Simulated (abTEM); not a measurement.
# Atom columns of FeCo along [001]: a STEM simulation

FeCo, cubic, space group Pm3̄m (No. 221), a = 2.845 Å. Multislice simulation (abTEM) with 300 keV electrons focused to a probe of 18 mrad half-angle, through 23 Å of crystal along [001], with the atoms at rest. The potential is that of free atoms plus the change by bonding from a PBE density from GPAW (a 450 eV cutoff and 8 × 8 × 8 k-points). The annular bright-field detector collects from 9 to 18 mrad.

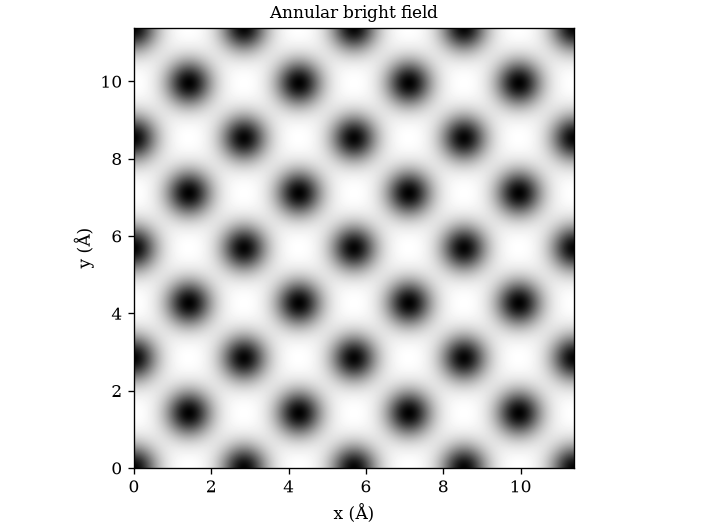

In the annular bright field atoms are dark: the Co column lies about 26 % under the open gap and Fe about 25 %.

The run says nothing on whether this crystal structure is the stable one.

The run (abTEM, STEM image, FeCo) took 6.4 s on 1 thread of Arm Neoverse V1, shared host.
